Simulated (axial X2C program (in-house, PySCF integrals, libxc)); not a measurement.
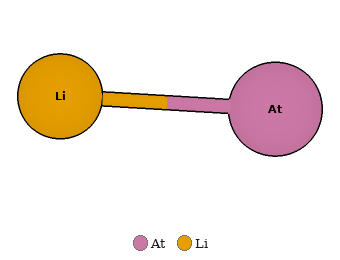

The molecule at the reference distance of 2.819 Å.

Run report: AtLi⁺, relativistic diatomic calculation

- system: AtLi⁺, single determinant with Ω = 1/2 (not the lowest found). The distance is the PBE0 minimum at charge 1.
- method: expectation values, HF and Kohn-Sham, two-component X2C with atomic mean-field Coulomb and Gaunt terms, At dyall-cv3z, Li dyall-cv3z (cores contracted) (axial X2C program (in-house, PySCF integrals, libxc))

Key numbers:

- outcome: converged; the levels of theory disagree widely
- hardware: 1 thread of Arm Neoverse N1, 54 GiB of memory available, shared host
- wall time: 6.6 s
- peak memory: 0.35 GiB

The input:
```
{"zs": [85, 3], "q": 1, "bas": ["dyall-cv3z", "dyall-cv3z"], "r0": 2.8, "levels": ["PBE0", "HF", "r2SCAN", "PBE", "BHandHLYP"], "nst": 3}
```

The line is the task of a batch: nuclear charges, charge, bases, the levels to run, a first guess of the distance and further settings. This report covers the levels named above. The log is that of the reference distance.

The run was one of a batch that the task file lists, launched with:
```bash
python <driver script> task.json out
```

Output:
```
two-component X2C + atomic mean field  PBE0
basis functions 189  fitting functions 1005  grid points 5086
iter        total energy     max residual
   1     -22891.971620165     2.73e+00
   2     -22891.991646511     6.08e-04
   3     -22891.991651391     2.50e-04
   4     -22891.991652891     1.13e-04
   5     -22891.991653051     2.01e-05
   6     -22891.991653064     4.13e-06
   7     -22891.991653064     9.71e-07
converged
one-electron -31294.46307923  Coulomb 8800.37465229  exact exchange -104.11054042  xc functional -318.68998911  nuclear repulsion 47.86810528  atomic mean-field constant -22.97080187
```

Expectation values by level of theory:

| quantity | PBE0 | HF | r2SCAN | PBE | BHandHLYP |
| --- | --- | --- | --- | --- | --- |
| effective field for an electron dipole moment (GV/cm) | 7.51 | 3.08 | −0.481 | 8.22 | 9.16 |
| field gradient at the first nucleus (a.u.) | 11.1 | 11.1 | 14.0 | 11.0 | 10.3 |
| field gradient at the second nucleus (a.u.) | −0.00642 | −0.00430 | −0.00523 | −0.00690 | −0.00584 |
| A∥/gI, first nucleus (MHz) | 1770 | 1110 | 906 | 1890 | 1860 |
| A∥/gI, second nucleus (MHz) | 26.8 | 24.0 | 31.7 | 28.8 | 30.4 |

Each column comes from one determinant, in a basis with contracted cores. The levels disagree widely: the effective field runs from −0.481 to 9.16 GV/cm and A∥/gI at the first nucleus runs from 906 to 1890 MHz. They may not all have settled in the same state, and these values aren't reliable properties of the molecule.

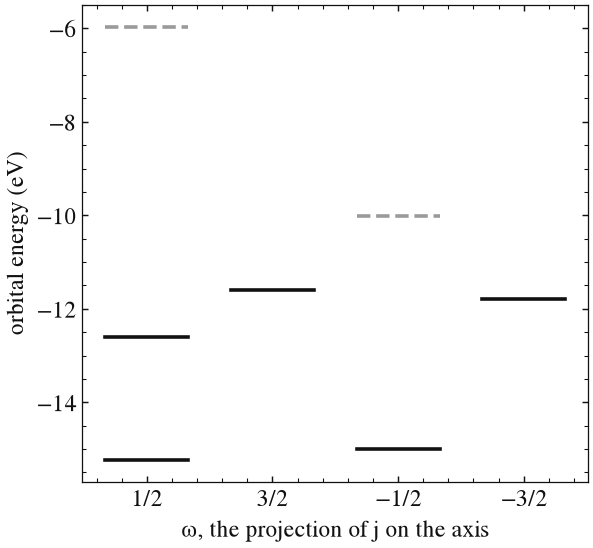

Orbital energies (PBE0) near the frontier at 2.82 Å, filled (solid) and empty (dashed). The highest filled spinor (3/2; 93 % At p, 4 % Li p) lies at −11.60 eV, the lowest empty one (−1/2; 84 % At p, 7 % Li p) at −10.02 eV.
